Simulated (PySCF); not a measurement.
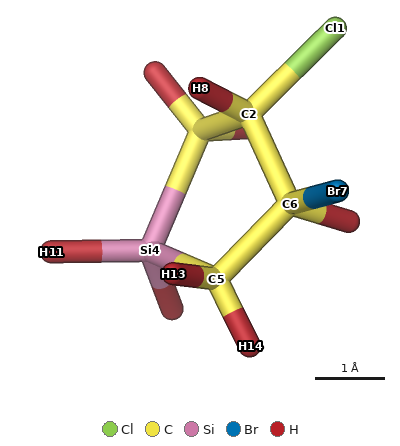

**Figure 1.** The input geometry (stick view, seen at a tilt; atoms are numbered from 1 in the order of the input). Bond lengths as drawn: Br–C 1.96 Å, C–C 1.53 to 1.54 Å, C–Cl 1.78 Å, C–H 1.09 to 1.10 Å, C–Si 1.91 to 1.92 Å and H–Si 1.45 Å.

## NMR shielding calculation of C4H8BrClSi

- system: C4H8BrClSi
- method: GIAO revPBE/pcSseg-1 NMR shielding, non-relativistic, gas phase (PySCF 2.14.0)

The geometry comes from this level: GFN1-xTB. Figures and captions count atoms from 1; the log counts them from 0 in places.

**Log**
```
coarse grid: 60560 points
cycle   1  E = -3480.2940024723  dE = -7.158e-01  |g| = 9.330e-01  |ddm| = 3.704e+00
cycle   2  E = -3480.2211563257  dE =  7.285e-02  |g| = 8.550e-01  |ddm| = 1.128e+00
cycle   3  E = -3480.3373341589  dE = -1.162e-01  |g| = 3.296e-01  |ddm| = 9.880e-01
cycle   4  E = -3480.3637639494  dE = -2.643e-02  |g| = 9.828e-02  |ddm| = 4.259e-01
cycle   5  E = -3480.3659523496  dE = -2.188e-03  |g| = 3.906e-02  |ddm| = 1.449e-01
cycle   6  E = -3480.3662875512  dE = -3.352e-04  |g| = 6.268e-03  |ddm| = 3.798e-02
cycle   7  E = -3480.3662968761  dE = -9.325e-06  |g| = 1.430e-03  |ddm| = 9.414e-03
final grid: 193424 points
cycle   8  E = -3480.3662863229  dE =  5.471e-07  |g| = 2.165e-03  |ddm| = 6.300e-03
cycle   9  E = -3480.3662836090  dE =  2.714e-06  |g| = 3.851e-03  |ddm| = 7.574e-03
cycle  10  E = -3480.3662874986  dE = -3.890e-06  |g| = 7.617e-04  |ddm| = 4.821e-03
cycle  11  E = -3480.3662876432  dE = -1.446e-07  |g| = 5.201e-05  |ddm| = 9.292e-04
cycle  12  E = -3480.3662876438  dE = -5.466e-10  |g| = 1.356e-05  |ddm| = 6.376e-05
```

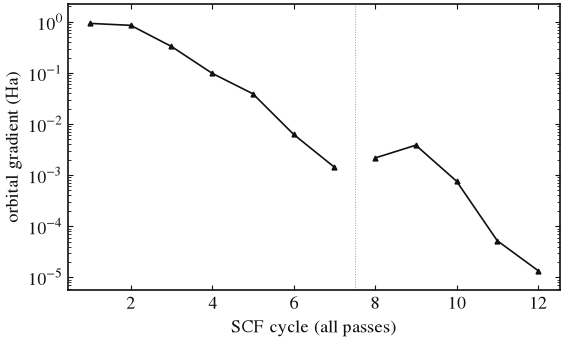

**Figure 2.** Convergence of the self-consistent field: orbital gradient against the SCF cycle. The dotted line marks the change from a coarse to the final integration grid. The first 7 cycles use a coarse grid, the final grid takes over at cycle 8, and the field converges after 12 cycles in all.

```
converged SCF energy = -3480.3662876438

GIAO shielding tensors (ppm)
atom      isotropic    diamagn.    paramagn.     s11        s22        s33       span
  0 Cl     714.288    1146.143    -431.855    510.837    593.015   1039.011    528.175
  1 C      105.317     245.700    -140.383     69.316    115.310    131.327     62.011
  2 C      157.696     250.353     -92.657    130.350    152.527    190.210     59.860
  3 Si     385.643     879.238    -493.596    355.898    371.139    429.890     73.992
  4 C      156.416     250.007     -93.592    127.153    152.704    189.390     62.237
  5 C      105.394     245.574    -140.180     62.495    118.080    135.607     73.112
  6 Br    1949.751    3121.447   -1171.696   1343.103   1550.440   2955.709   1612.607
  7 H       27.718      30.144      -2.426     26.341     27.187     29.625      3.284
  8 H       30.170      29.996       0.174     25.421     29.761     35.327      9.906
  9 H       29.676      29.296       0.381     25.309     27.596     36.124     10.815
 10 H       27.588      28.356      -0.768     24.383     24.677     33.702      9.319
 11 H       27.610      28.373      -0.763     24.421     24.686     33.723      9.302
 12 H       29.978      29.903       0.075     24.577     30.657     34.699     10.121
 13 H       29.601      29.225       0.376     24.897     28.154     35.752     10.856
 14 H       27.749      30.271      -2.522     24.879     27.206     31.162      6.284
```

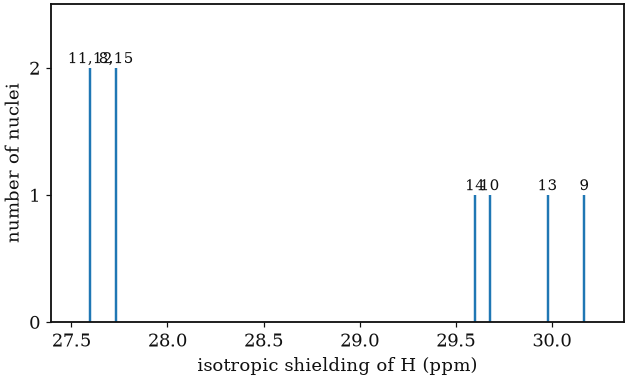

**Figure 3.** Isotropic shieldings of the hydrogen nuclei in this fixed geometry, labelled by atom number; shielding grows to the right, so chemical shift grows to the left. The least shielded is H11 (27.6 ppm), the most shielded H9 (30.2 ppm).

This output came from the following input.

**Input**
```
{"job": {"xc": "revPBE", "basis": "pcSseg-1", "grid": 3, "kind": "nmr", "pop": false}, "charge": 0, "multiplicity": 1}
Cl    -2.477436     0.799602     1.255528
C     -1.184111     0.317735     0.125337
C     -0.145340     1.449260    -0.034510
Si     1.435066     0.552922    -0.640960
C      0.762773    -1.198801    -0.257976
C     -0.471942    -0.937180     0.626379
Br    -1.690174    -2.477482     0.618345
H     -1.665731     0.106418    -0.833720
H      0.002193     1.910525     0.953159
H     -0.576691     2.242749    -0.654355
H      1.723444     0.745808    -2.051731
H      2.611223     0.918863     0.129229
H      0.427812    -1.713930    -1.170169
H      1.416404    -1.917608     0.247784
H     -0.171903    -0.790892     1.665750
```

The first line tells a small driver script what to run in PySCF; the rest is the geometry in Å.

Launched with:
```bash
OMP_NUM_THREADS=1 python <driver script> task.json out
```

**Key numbers**

```json
{"quantity": "outcome", "value": "converged"}
{"quantity": "total energy", "value": "−3480.366288 hartree"}
{"quantity": "HOMO", "value": "−6.43 eV"}
{"quantity": "LUMO", "value": "−1.28 eV"}
{"quantity": "dipole moment", "value": "2.87 D"}
{"quantity": "isotropic shielding, Cl", "value": "714.3 ppm"}
{"quantity": "isotropic shielding, C", "value": "105.3 to 157.7 ppm"}
{"quantity": "isotropic shielding, Si", "value": "385.6 ppm"}
{"quantity": "isotropic shielding, Br", "value": "1949.8 ppm"}
{"quantity": "isotropic shielding, H", "value": "27.6 to 30.2 ppm"}
{"quantity": "hardware", "value": "1 CPU thread, shared host"}
{"quantity": "wall time", "value": "36 s"}
{"quantity": "peak memory", "value": "0.84 GiB"}
```

**Remarks**

Spin–orbit coupling is left out, which matters for the heavy atoms.

Hardware: one thread of Arm Neoverse V2. The machine was shared with other jobs.
